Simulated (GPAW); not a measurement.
# Geometry or basis: what sets the conductance of an Al chain with one Ag atom in line

How well does an Al chain with one Ag atom in line conduct once its atoms have relaxed, and how much do cheaper levels lose?

Calculated with GPAW 26.7.0; GPAW LCAO, PAW setups; relaxation of the junction within the symmetry of its start, lead ends held, in the first sound run; inputs show where later runs differ.

**1. Starting point**

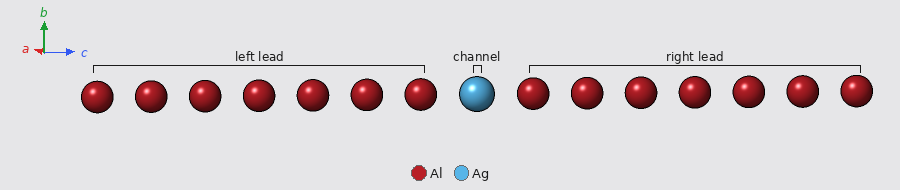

Start, viewed from the side, with the c axis across the page; aluminium red, silver blue.

The cell holds 15 atoms: 14 Al and 1 Ag. Its edges and angles: a = 9.000 Å, b = 9.000 Å, c = 36.202 Å, α = 90.0°, β = 90.0°, γ = 90.0°. Regions: left lead, 7 atoms (7 Al); channel, 1 atom (1 Ag); right lead, 7 atoms (7 Al). Vacuum lies along a and b. The structure is stacked along c, and the current runs across the ab planes.

**2. Relaxation**

Transmission follows bond lengths closely, so the atoms between the held lead ends are relaxed first, within whatever symmetry the start has.

The input, run.py:

```python
import json
from ase import Atoms
from ase.constraints import FixAtoms
from ase.optimize import BFGS
from gpaw import GPAW, FermiDirac

device = Atoms(
    ['Al', 'Al', 'Al', 'Al', 'Al', 'Al', 'Al', 'Ag', 'Al', 'Al', 'Al', 'Al', 'Al', 'Al', 'Al'],
    positions=[
        [4.50000, 4.50000, 1.20000],
        [4.50000, 4.50000, 3.60000],
        [4.50000, 4.50000, 6.00000],
        [4.50000, 4.50000, 8.40000],
        [4.50000, 4.50000, 10.80000],
        [4.50000, 4.50000, 13.20000],
        [4.50000, 4.50000, 15.60000],
        [4.50000, 4.50000, 18.10120],
        [4.50000, 4.50000, 20.60240],
        [4.50000, 4.50000, 23.00240],
        [4.50000, 4.50000, 25.40240],
        [4.50000, 4.50000, 27.80240],
        [4.50000, 4.50000, 30.20240],
        [4.50000, 4.50000, 32.60240],
        [4.50000, 4.50000, 35.00240]],
    cell=[[9.0, 0.0, 0.0], [0.0, 9.0, 0.0], [0.0, 0.0, 36.2024]],
    pbc=True)

device.set_constraint(FixAtoms([0, 1, 2, 3, 4, 5, 9, 10, 11, 12, 13, 14]))
device.calc = GPAW(mode='lcao', basis='dzp', xc='PBE', h=0.18,
                   kpts={'size': (1, 1, 2), 'gamma': True},
                   symmetry={'tolerance': 1e-3, 'extra_ids': [1, 1, 1, 1, 1, 1, 0, 0, 0, 1, 1, 1, 1, 1, 1]},
                   occupations=FermiDirac(0.1), maxiter=250,
                   mixer=dict(beta=0.1, nmaxold=8, weight=100.0),
                   convergence=dict(density=0.0001), txt='relax.txt')
path = []
opt = BFGS(device, maxstep=0.15)
opt.attach(lambda: path.append((device.get_potential_energy(), device.positions.tolist(), device.get_forces().tolist())))
relaxed = bool(opt.run(fmax=0.05, steps=50))
json.dump(dict(relaxed=relaxed, path=path, positions=device.positions.tolist(), moments=device.get_magnetic_moments().tolist(),
               forces=device.get_forces(apply_constraint=False).tolist()), open('result.json', 'w'))
```

Launch:

```sh
$ OMP_NUM_THREADS=1 OPENBLAS_NUM_THREADS=1 python run.py
```

What it wrote:

```text
Step          Energy          fmax
BFGS:    0      -26.244073        1.015179
BFGS:    1      -26.270144        0.783974
BFGS:    2      -26.309432        0.015967
```

Elapsed: 3.1 min, on 1 thread of Arm Neoverse V1, shared host; peak memory 1.6 GiB.

Relaxation path:

```csv
step,energy less that of the first step (eV),largest force (eV/Å)
1,0.0000,1.0152
2,-0.0263,0.7840
3,-0.0663,0.0160
```

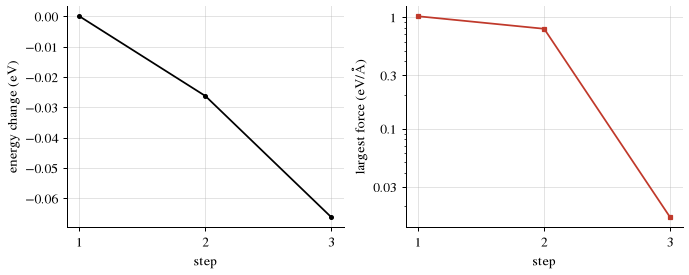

Energy and largest force along the relaxation.

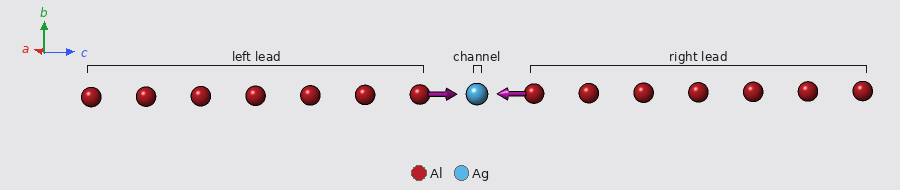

Displacements in the relaxation, exaggerated; the longest in the cell stands for 0.06 Å.

The atoms that moved most (Å):

```csv
atom,dx,dy,dz,length
Al9,0.000,0.000,-0.064,0.064
Al7,0.000,0.000,0.064,0.064
```

The relaxation lowered the energy of the cell by 0.0663 eV (energies extrapolated to zero smearing; the optimiser's log prints free energies). The largest force left on a free atom is 0.016 eV/Å.

**3. GPAW, dzp**

The script solves lead and junction separately, takes H and S in the orbital basis, and joins semi-infinite leads through their self-energies; the dzp basis is the working standard.

This step: GPAW LCAO, PAW setups; Landauer transmission from Green's functions with principal layers (ASE), zero bias (GPAW 26.7.0).

The input, run.py:

```python
import json
import numpy as np
from ase import Atoms
from ase.transport.calculators import TransportCalculator
from gpaw import GPAW, FermiDirac
from gpaw.lcao.tools import get_lcao_hamiltonian
from scipy.linalg import eigh

# The junction with lead layers at both ends, along the third cell vector
device = Atoms(
    ['Al', 'Al', 'Al', 'Al', 'Al', 'Al', 'Al', 'Ag', 'Al', 'Al', 'Al', 'Al', 'Al', 'Al', 'Al'],
    positions=[
        [4.50000, 4.50000, 1.20000],
        [4.50000, 4.50000, 3.60000],
        [4.50000, 4.50000, 6.00000],
        [4.50000, 4.50000, 8.40000],
        [4.50000, 4.50000, 10.80000],
        [4.50000, 4.50000, 13.20000],
        [4.50000, 4.50000, 15.66368],
        [4.50000, 4.50000, 18.10120],
        [4.50000, 4.50000, 20.53872],
        [4.50000, 4.50000, 23.00240],
        [4.50000, 4.50000, 25.40240],
        [4.50000, 4.50000, 27.80240],
        [4.50000, 4.50000, 30.20240],
        [4.50000, 4.50000, 32.60240],
        [4.50000, 4.50000, 35.00240]],
    cell=[[9.0, 0.0, 0.0], [0.0, 9.0, 0.0], [0.0, 0.0, 36.2024]],
    pbc=True)

# One principal layer of the lead: the first 4 atoms of the device
lead = Atoms(
    ['Al', 'Al', 'Al', 'Al'],
    positions=[
        [4.50000, 4.50000, 1.20000],
        [4.50000, 4.50000, 3.60000],
        [4.50000, 4.50000, 6.00000],
        [4.50000, 4.50000, 8.40000]],
    cell=[[9.0, 0.0, 0.0], [0.0, 9.0, 0.0], [0.0, 0.0, 9.6]],
    pbc=True)

settings = dict(mode='lcao', basis='dzp', xc='PBE', h=0.2,
                occupations=FermiDirac(0.1), maxiter=250,
                mixer=dict(beta=0.1, nmaxold=8, weight=100.0),
                convergence=dict(density=0.0001))
energies = np.arange(-2, 2 + 1e-9, 0.025)
eta = 0.0001
n1, n2 = 1, 1
# k and -k transmit alike, so half of the mesh across the current serves
mesh = [(i, j) for i in range(n1) for j in range(n2) if (i, j) <= (-i % n1, -j % n2)]
weights = np.array([1 if (i, j) == (-i % n1, -j % n2) else 2 for i, j in mesh]) / (n1 * n2)

# [... helper functions left out ...]
fermi_lead = ground_state(lead, (1, 1, 12), 'lead.txt')
fermi_device = ground_state(device, (1, 1, 2), 'device.txt')
# [... loop over the mesh left out, but for ...]
        # Shift the lead onto the potential of the device's first layer
        shift = ((H[:, 0, 0] - H0[:, 0, 0]) / S0[0, 0]).real.mean()
# [...]
kT = 8.617333e-5 * 300
bias = [0.1, 0.2, 0.5, 1.0, 1.5, 2.0]
# [... integrals and printing left out ...]
```

What it wrote:

```text
basis functions: device 209, principal layer 52
Fermi level: lead -3.1259 eV, device -3.0424 eV; lead shifted by 0.0053 eV
largest coupling past the next layer 1.42e-15 eV, largest misfit of the first layer 0.015 eV
  E-E_F (eV)   T (one spin)  channels
    -2.000    3.8400e-01    1.0000
    -1.975    4.1183e-01    1.0000
    -1.950    4.4062e-01    1.0000
    -1.925    4.7036e-01    1.0000
    -1.900    5.0099e-01    1.0000
    -1.875    5.3248e-01    1.0000
    -1.850    5.6476e-01    1.0000
    -1.825    5.9776e-01    1.0000
    -1.800    6.3140e-01    1.0000
    -1.775    6.6556e-01    1.0000
    -1.750    7.0011e-01    1.0000
    -1.725    7.3489e-01    1.0000
    -1.700    7.6968e-01    1.0000
    -1.675    8.0422e-01    1.0000
    -1.650    8.3817e-01    1.0000
    -1.625    8.7109e-01    1.0000
[...]
1.825    1.9575e+00    3.0000
     1.850    1.9731e+00    3.0000
     1.875    1.9881e+00    3.0000
     1.900    2.0026e+00    3.0000
     1.925    2.0166e+00    3.0000
     1.950    2.0301e+00    3.0000
     1.975    2.0432e+00    3.0000
     2.000    2.0558e+00    3.0000
conductance at 300 K: 0.64448 G0 a cell; thermopower -11.64 uV/K
current from the zero-bias T(E) at 0.1 V: 4.9624 uA
current from the zero-bias T(E) at 0.2 V: 9.7452 uA
current from the zero-bias T(E) at 0.5 V: 21.856 uA
current from the zero-bias T(E) at 1.0 V: 36.283 uA
current from the zero-bias T(E) at 1.5 V: 50.981 uA
current from the zero-bias T(E) at 2.0 V: 68.416 uA
```

Wall time 64 s (1 thread); peak memory 1.2 GiB.

This step gave:

```yaml
conductance: 0.6445 G₀
thermopower: -11.64 μV/K
largest_coupling_past_the_next_principal_layer: 1.42e-15 eV
largest_misfit_of_the_first_principal_layer: 0.01457 eV
shift_that_aligns_the_lead: 0.005336 eV
basis_functions_of_the_junction: 209
basis_functions_of_a_principal_layer: 52
transmission_at_the_fermi_level_one_spin: 0.6560
open_channels_of_the_lead_at_the_fermi_level_one_spin: 2
```

One spin. The transmission, zone mean by energy, zero at the Fermi level:

```csv
energy (eV),"transmission, zone mean"
-2.0000,0.384
-1.7500,0.700
-1.5000,0.993
-1.2500,8.9e-8
-1.0000,4.6e-9
-0.7500,1.8e-10
-0.5000,1.0e-11
-0.2500,0.172
0.0000,0.656
0.2500,0.700
0.5000,0.710
0.7500,0.816
1.0000,1.04
1.2500,1.41
1.5000,1.70
1.7500,1.91
2.0000,2.06
```

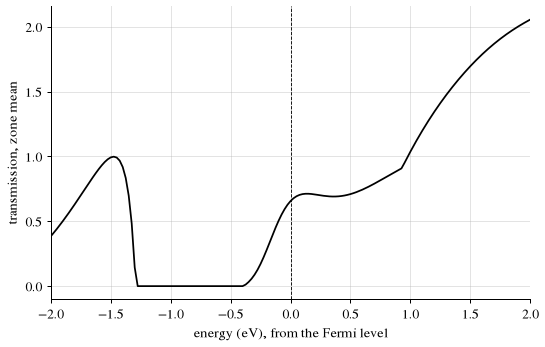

Transmission, zone mean, plotted against energy.

Crossings of the lead's bands, unfolded to its shortest repeat. Open channels, zone mean against energy, zero at the Fermi level:

```csv
energy (eV),"open channels, zone mean"
-2.000,1
-1.800,1
-1.600,1
-1.400,1
-1.200,0
-1.000,0
-0.800,0
-0.600,0
-0.400,0
-0.200,2
0.000,2
0.200,2
0.400,2
0.600,2
0.800,2
1.000,3
1.200,3
1.400,3
1.600,3
1.800,3
2.000,3
```

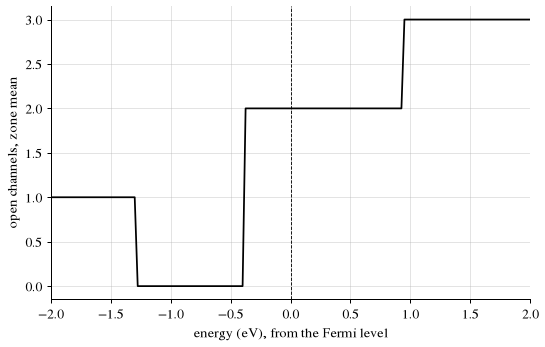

Open channels, zone mean against energy.

Not self-consistent under bias; the bias window is split evenly. Table of current through one cell, from the zero-bias transmission by bias:

```csv
bias (V),"current through one cell, from the zero-bias transmission (μA)"
0.100,4.96
0.200,9.75
0.500,21.9
1.000,36.3
1.500,51.0
2.000,68.4
```

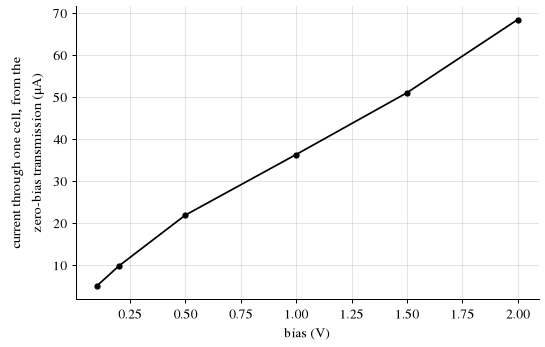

Current through one cell, from the zero-bias transmission against bias.

Table of transmission of the three most open eigenchannels by energy, zero at the Fermi level:

```csv
energy (eV),channel 1,channel 2,channel 3
-2.000,0.384,1.8e-12,0
-1.800,0.631,1.7e-12,0
-1.600,0.902,1.7e-12,0
-1.400,0.918,1.6e-12,0
-1.200,1.7e-8,1.6e-12,0
-1.000,4.6e-9,1.6e-12,0
-0.800,5.3e-10,1.6e-12,0
-0.600,2.2e-11,1.8e-12,0
-0.400,4.9e-9,4.9e-9,2.7e-12
-0.200,0.139,0.139,1.3e-12
0.000,0.328,0.328,1.0e-12
0.200,0.354,0.354,1.1e-12
0.400,0.346,0.346,1.9e-12
0.600,0.372,0.372,1.5e-11
0.800,0.421,0.421,3.4e-10
1.000,0.472,0.472,0.0929
1.200,0.517,0.517,0.312
1.400,0.557,0.557,0.477
1.600,0.599,0.595,0.595
1.800,0.688,0.627,0.627
2.000,0.751,0.653,0.653
```

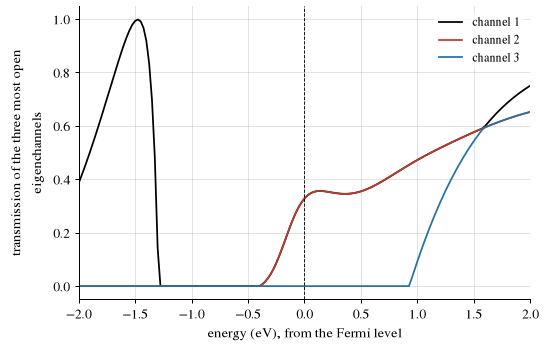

Transmission of the three most open eigenchannels, plotted against energy.

Couplings past the next layer reach 1.4e-15 eV, small enough to drop; the matrix elements of the cell's first layer differ from the bulk lead's by up to 0.015 eV. That layer keeps its own values in the calculation, and only beyond it is the lead taken as perfect. The Fermi levels of lead and junction count from different zeros of potential, one for each periodic cell; with both set to zero, the small remaining shift is what aligns them. By hand: G = 0.6445 × 77.48 μS = 49.9 μS, a resistance of 20.0 kΩ; at 0.1 V a linear junction would pass 4.99 μA, and the integral over the bias window gives 4.96 μA. Mott's formula, S = -(π²/3)(k_B²T/e) d ln T/dE, has the prefactor 7.33 μV/K·eV at 300 K; T = 0.6280 at -0.025 eV and 0.6776 at 0.025 eV give a slope of 1.52 per eV and S = -11.1 μV/K, beside -11.6 μV/K from the thermal integral, which interpolates the same grid.

**4. Single-zeta polarised basis**

One radial function a shell plus polarisation makes the matrices smaller; the question is what that costs.

Edit run.py of step 3 so:

```diff
@@ -41,3 +41,3 @@
 
-settings = dict(mode='lcao', basis='dzp', xc='PBE', h=0.2,
+settings = dict(mode='lcao', basis='szp(dzp)', xc='PBE', h=0.2,
                 occupations=FermiDirac(0.1), maxiter=250,
```

What it wrote:

```text
basis functions: device 141, principal layer 36
Fermi level: lead -3.5823 eV, device -3.4368 eV; lead shifted by 0.0068 eV
largest coupling past the next layer 1.49e-15 eV, largest misfit of the first layer 0.020 eV
  E-E_F (eV)   T (one spin)  channels
    -2.000    3.7896e-01    1.0000
    -1.975    4.0434e-01    1.0000
    -1.950    4.3072e-01    1.0000
    -1.925    4.5810e-01    1.0000
    -1.900    4.8651e-01    1.0000
    -1.875    5.1596e-01    1.0000
    -1.850    5.4646e-01    1.0000
    -1.825    5.7801e-01    1.0000
    -1.800    6.1060e-01    1.0000
    -1.775    6.4421e-01    1.0000
    -1.750    6.7881e-01    1.0000
    -1.725    7.1433e-01    1.0000
    -1.700    7.5065e-01    1.0000
    -1.675    7.8758e-01    1.0000
    -1.650    8.2483e-01    1.0000
    -1.625    8.6194e-01    1.0000
[...]
1.825    1.8251e+00    3.0000
     1.850    1.8388e+00    3.0000
     1.875    1.8520e+00    3.0000
     1.900    1.8647e+00    3.0000
     1.925    1.8769e+00    3.0000
     1.950    1.8886e+00    3.0000
     1.975    1.9000e+00    3.0000
     2.000    1.9109e+00    3.0000
conductance at 300 K: 0.56654 G0 a cell; thermopower -11.65 uV/K
current from the zero-bias T(E) at 0.1 V: 4.3617 uA
current from the zero-bias T(E) at 0.2 V: 8.5604 uA
current from the zero-bias T(E) at 0.5 V: 19.067 uA
current from the zero-bias T(E) at 1.0 V: 31.398 uA
current from the zero-bias T(E) at 1.5 V: 44.186 uA
current from the zero-bias T(E) at 2.0 V: 61.335 uA
```

Elapsed: 55 s, on 1 thread; peak memory 1.2 GiB.

Numbers from this step:

```yaml
conductance: 0.5665 G₀
thermopower: -11.65 μV/K
largest_coupling_past_the_next_principal_layer: 1.49e-15 eV
largest_misfit_of_the_first_principal_layer: 0.01988 eV
shift_that_aligns_the_lead: 0.006751 eV
basis_functions_of_the_junction: 141
basis_functions_of_a_principal_layer: 36
transmission_at_the_fermi_level_one_spin: 0.5768
```

One spin. Table of transmission, zone mean by energy, zero at the Fermi level:

```csv
energy (eV),"transmission, zone mean"
-2.0000,0.379
-1.7500,0.679
-1.5000,0.998
-1.2500,9.1e-9
-1.0000,6.9e-6
-0.7500,4.9e-11
-0.5000,5.7e-12
-0.2500,0.132
0.0000,0.577
0.2500,0.610
0.5000,0.613
0.7500,0.713
1.0000,1.06
1.2500,1.35
1.5000,1.59
1.7500,1.78
2.0000,1.91
```

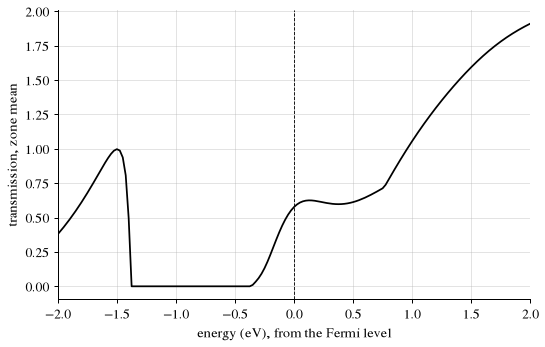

Transmission, zone mean against energy.

Crossings of the lead's bands, unfolded to its shortest repeat. Table of open channels, zone mean by energy, zero at the Fermi level:

```csv
energy (eV),"open channels, zone mean"
-2.0000,1
-1.7500,1
-1.5000,1
-1.2500,0
-1.0000,0
-0.7500,0
-0.5000,0
-0.2500,2
0.0000,2
0.2500,2
0.5000,2
0.7500,2
1.0000,3
1.2500,3
1.5000,3
1.7500,3
2.0000,3
```

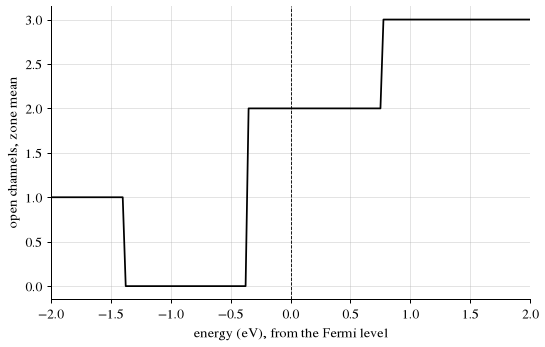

Open channels, zone mean against energy.

Not self-consistent under bias; the bias window is split evenly. The current through one cell, from the zero-bias transmission by bias:

```csv
bias (V),"current through one cell, from the zero-bias transmission (μA)"
0.100,4.36
0.200,8.56
0.500,19.1
1.000,31.4
1.500,44.2
2.000,61.3
```

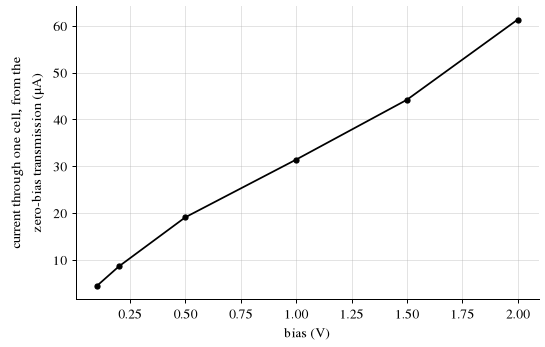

Current through one cell, from the zero-bias transmission against bias.

Table of transmission of the three most open eigenchannels by energy, zero at the Fermi level:

```csv
energy (eV),channel 1,channel 2,channel 3
-2.000,0.379,0,0
-1.500,0.998,0,0
-1.000,6.9e-6,0,0
-0.500,5.7e-12,0,0
0.000,0.288,0.288,2.2e-12
0.500,0.306,0.306,3.8e-11
1.000,0.416,0.416,0.223
1.500,0.563,0.516,0.516
2.000,0.741,0.585,0.585
```

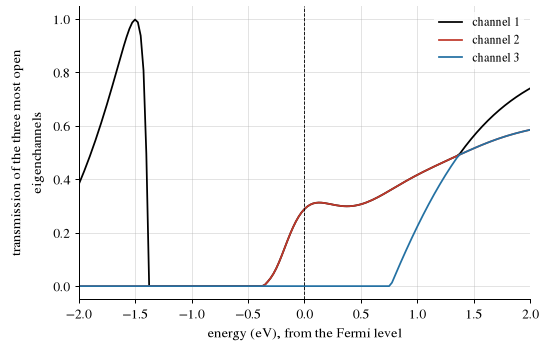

Transmission of the three most open eigenchannels, plotted against energy.

The conductance, 0.567 G₀, lies 12 % below that of the dzp run.

**5. Minimal basis**

The minimal basis is the cheapest rung: no second zeta and no polarisation.

Edit run.py of step 4 so:

```diff
@@ -41,3 +41,3 @@
 
-settings = dict(mode='lcao', basis='szp(dzp)', xc='PBE', h=0.2,
+settings = dict(mode='lcao', basis='sz(dzp)', xc='PBE', h=0.2,
                 occupations=FermiDirac(0.1), maxiter=250,
```

What it wrote:

```text
basis functions: device 68, principal layer 16
Fermi level: lead -3.8293 eV, device -3.6495 eV; lead shifted by 0.0087 eV
largest coupling past the next layer 9.58e-16 eV, largest misfit of the first layer 0.028 eV
  E-E_F (eV)   T (one spin)  channels
    -2.000    2.2057e-01    1.0000
    -1.975    2.3982e-01    1.0000
    -1.950    2.5978e-01    1.0000
[...]
1.975    1.7372e+00    3.0000
     2.000    1.7446e+00    3.0000
conductance at 300 K: 0.66005 G0 a cell; thermopower -8.624 uV/K
current from the zero-bias T(E) at 0.1 V: 5.0863 uA
current from the zero-bias T(E) at 0.2 V: 10.009 uA
current from the zero-bias T(E) at 0.5 V: 22.55 uA
current from the zero-bias T(E) at 1.0 V: 36.663 uA
current from the zero-bias T(E) at 1.5 V: 50.382 uA
current from the zero-bias T(E) at 2.0 V: 68.641 uA
```

It took 36 s on 1 thread; peak memory 1.1 GiB.

Numbers from this step:

| Item | Value |
| --- | --- |
| conductance | 0.6600 G₀ |
| thermopower | -8.624 μV/K |
| largest coupling past the next principal layer | 9.58e-16 eV |
| largest misfit of the first principal layer | 0.02797 eV |
| shift that aligns the lead | 0.008736 eV |
| basis functions of the junction | 68 |
| basis functions of a principal layer | 16 |
| transmission at the Fermi level (one spin) | 0.6701 |

One spin. Transmission, zone mean against energy, zero at the Fermi level:

```csv
energy (eV),"transmission, zone mean"
-2.0000,0.221
-1.8000,0.368
-1.7500,0.306
-1.5000,2.0e-9
-1.2500,4.0e-9
-1.0000,3.9e-11
-0.7500,3.8e-12
-0.5000,1.9e-12
-0.2500,0.216
0.0000,0.670
0.2500,0.682
0.5000,0.656
0.7500,0.806
1.0000,1.08
1.2500,1.31
1.5000,1.50
1.7500,1.65
2.0000,1.74
```

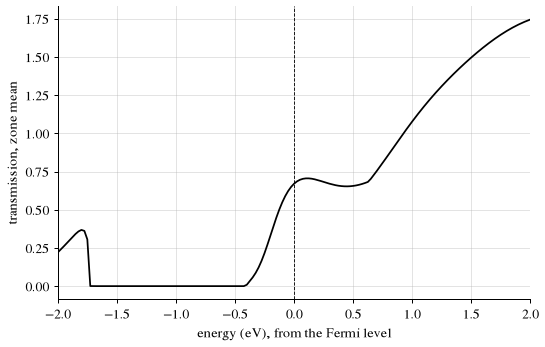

Transmission, zone mean against energy.

The conductance, 0.660 G₀, lies 2.4 % above that of the dzp run.

(Continued in part 2 of 2.)

[Logs are printed without paths, hosts, clocks, repeated set-up lines and the standing remarks that a program may print on its own settings, such as how far it seeks lower states.]

[Hosts, paths, dates, database ids (printed as entryN), source tags and the programs' standing remarks are cut or masked in the printed files.]
